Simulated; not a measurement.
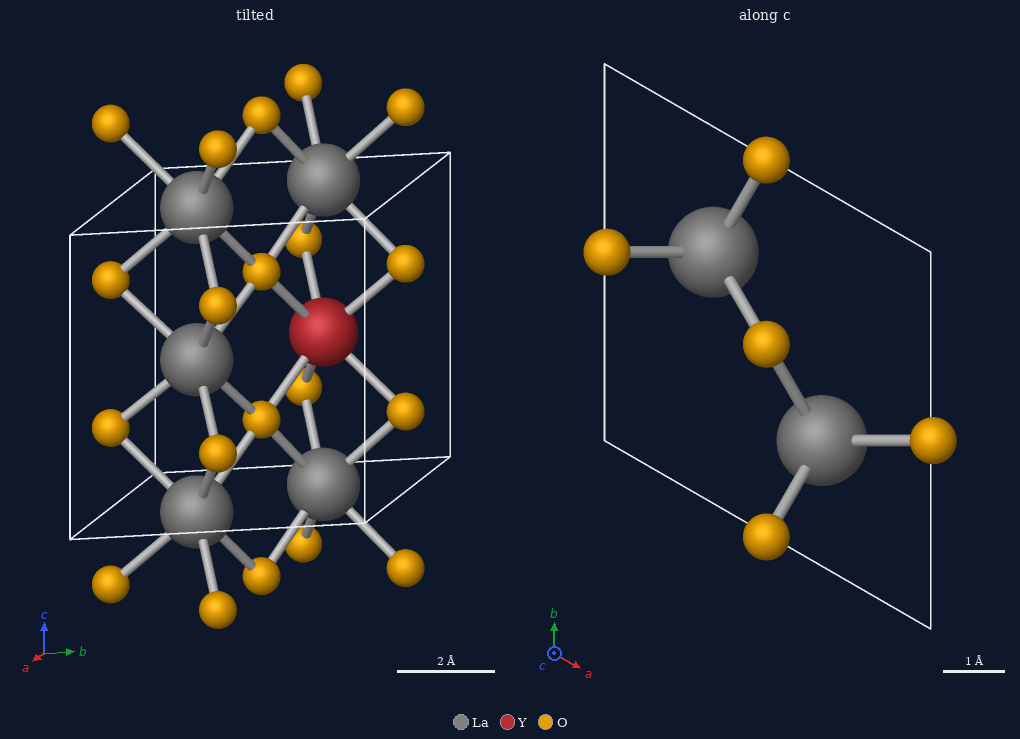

The crystal in a ball-and-stick representation, seen slightly off an axis and along the c axis. The conventional unit cell is outlined; an atom on or near a face, edge or corner is repeated at each equivalent position. Some atoms of the next cells are drawn as well. Cell: a = 6.27 Å, b = 6.27 Å, c = 6.46 Å, α = 90.00°, β = 90.00°, γ = 120.00°.

It goes back to a structure type filled with these elements by a generator (whether the compound takes this form wasn't checked). Earlier steps of the study may have refined or changed the cell and positions. A calculation with the program used it as input.

Q: What is this?

A: The structure is one of La3YO6. The lattice is primitive hexagonal and the space group P-6m2 (No. 187). Content of the cell: 3 La, 1 Y, 6 O (Z = 1). La is linked to six O in a trigonal prismatic arrangement at about 2.4 to 2.5 Å. The coordination shell of Y holds six O in a trigonal prismatic arrangement at about 2.4 Å. The neighbours of O are three La and one Y in a distorted square planar arrangement (about 2.4 to 2.5 Å to La, 2.4 Å to Y). The bonds build a three-dimensional framework.

Method used: DFT PBE, scalar-relativistic, plane waves, PAW. It ran with a basis cut at 420 eV, a 6×6×4 grid in reciprocal space, Gaussian smearing of 0.02 eV, no spin polarisation.

Q: Is it conducting or gapped at this level?

A: A semiconductor at this level, with a gap of 1.65 eV, direct.

Q: Give the Bader charge of each element.

A: La +2.00 e; Y +2.13 e; O -1.36 e.

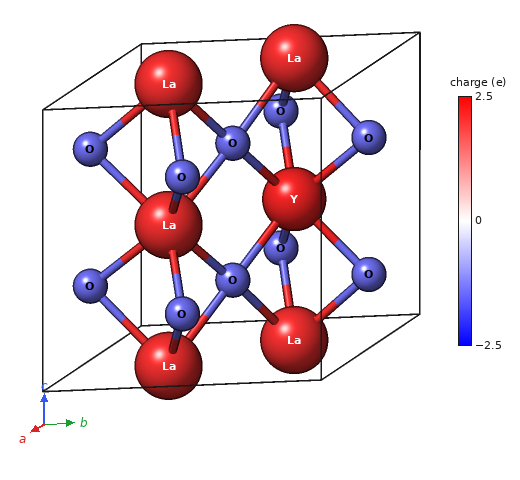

The atoms coloured by those charges. The run's cell of 10 atoms is drawn.

Q: Are forces and stress small enough to call this relaxed?

A: Yes. All forces vanish to within 0.01 eV/Å. The pressure is 0.0 GPa, close to zero.

Timing: the PBE single point behind this (10 atoms in its input) took 3.3 min on one thread of Intel Xeon Platinum 8488C (Sapphire Rapids), with a peak memory of 1.2 GiB. Command: `dft run input.yaml --threads 1 --pin off --max-ram 2560MiB --backend cpu --events-out ev --progress --plain --runs-dir out`. The host was shared with other jobs. The program was a development build.
